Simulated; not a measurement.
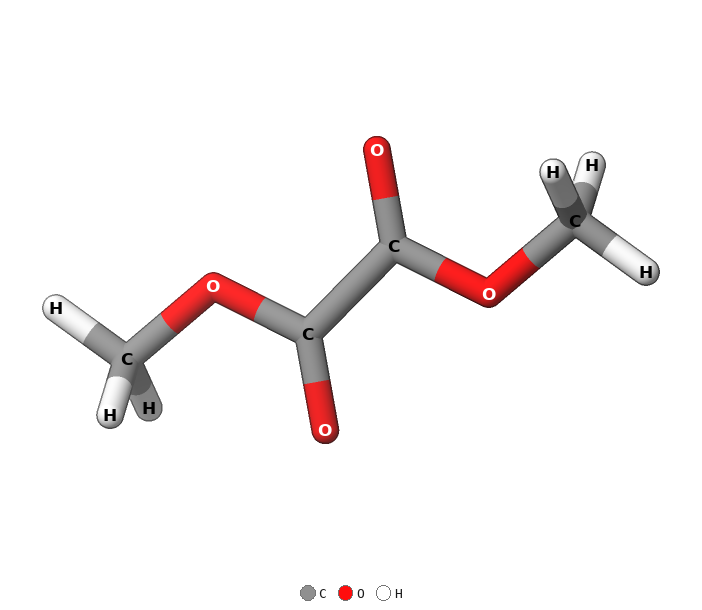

The structure as it stands in the input.

Input:

```yaml
crystal:
  periodic: [false, false, false]
  atoms:
    - {symbol: C, position_ang: [2.889426, 0.429177, -0.550280]}
    - {symbol: O, position_ang: [1.657334, 0.509307, 0.162399]}
    - {symbol: C, position_ang: [0.631292, -0.078533, -0.430392]}
    - {symbol: O, position_ang: [0.662435, -0.650559, -1.481147]}
    - {symbol: C, position_ang: [-0.630627, 0.075896, 0.431842]}
    - {symbol: O, position_ang: [-0.660700, 0.643684, 1.484924]}
    - {symbol: O, position_ang: [-1.657867, -0.507201, -0.163554]}
    - {symbol: C, position_ang: [-2.889898, -0.427317, 0.549260]}
    - {symbol: H, position_ang: [3.618955, 0.952498, 0.062309]}
    - {symbol: H, position_ang: [2.794798, 0.904392, -1.527548]}
    - {symbol: H, position_ang: [3.180267, -0.612722, -0.690571]}
    - {symbol: H, position_ang: [-3.179436, 0.614601, 0.692145]}
    - {symbol: H, position_ang: [-2.795931, -0.905096, 1.525330]}
    - {symbol: H, position_ang: [-3.620060, -0.948136, -0.064708]}
basis:
  gaussian: {orbitals: def2-SVP}
hamiltonian: {xc: {name: PBE}, dispersion: d3bj}
md: {timestep: 1 fs, n_steps: 30, ensemble: nvt_nose_hoover, temperature: 1500, initial_velocities: maxwell_boltzmann, seed: 913}
```

Command:

```sh
dft run in.yaml --threads 2 --pin off --events-out ev --progress --plain --max-ram 32768MiB --backend cpu
```

Result (its end):

```
mean field -12409.68566372 eV, -456.0475365546 hartree, gradient 2.0e-5 eV, S^2 0.000000; 1 other end points of the search recorded, 0 dependent functions left out
the calculation of the forces begins
reference -12409.68569936 eV, -456.0475378643 hartree; 31, 31 occupied and 111, 111 virtual orbitals, 1552 factors
md step    30: t =    30.00 fs  T =   830.5 K  F+E_penalty+E_count = -12409.96095084 eV  E_kin = 1.288240 eV  conserved = -12408.71923458 eV  (33 SCF iters, 3 dispersion substeps)
Total energy: -12409.96098648 eV, -456.0576544795 hartree
Atom 0 at     2.694265     0.747036    -0.625906 Å, force     3.071012    -2.397305     0.196457 eV/Å
Atom 1 at     1.718691     0.253560     0.255769 Å, force    -0.108267     0.742485     1.182247 eV/Å
Atom 2 at     0.648899    -0.321112    -0.305807 Å, force     1.165193     1.444647    -0.788061 eV/Å
Atom 3 at     0.675444    -0.727058    -1.430873 Å, force    -0.357678    -1.315381    -1.666504 eV/Å
Atom 4 at    -0.593392     0.030650     0.405429 Å, force    -1.236335     1.079751     3.326899 eV/Å
Atom 5 at    -0.604217     0.674088     1.503962 Å, force    -0.503395    -2.112324    -3.539862 eV/Å
Atom 6 at    -1.682383    -0.440106    -0.311763 Å, force     0.635645     0.871134     2.312852 eV/Å
Atom 7 at    -2.845262    -0.300049     0.537543 Å, force    -1.637174    -0.276213    -0.178471 eV/Å
Atom 8 at     3.149358     1.669993    -0.198434 Å, force     0.300585    -0.628994     0.528851 eV/Å
Atom 9 at     2.308298     1.116959    -1.556545 Å, force    -0.824725    -0.228510    -1.275371 eV/Å
Atom 10 at     3.518458    -0.194033    -0.848852 Å, force    -1.781893     2.726544     0.402725 eV/Å
Atom 11 at    -3.250163     0.752708     0.548002 Å, force     0.422952    -0.378857    -0.146392 eV/Å
Atom 12 at    -2.600487    -0.536095     1.628548 Å, force    -0.282476    -0.092560    -1.093020 eV/Å
Atom 13 at    -3.674464    -0.952458     0.065506 Å, force     1.136555     0.565582     0.737651 eV/Å
Dipole moment:    -0.093091     0.111558    -0.023778 e Å
```

Self-consistency was reached.

The run behind this (14 atoms in its input) took 68 s of wall time on 2 threads of AMD EPYC 7R13. The host was shared, so the time is rough. The program was a development build.
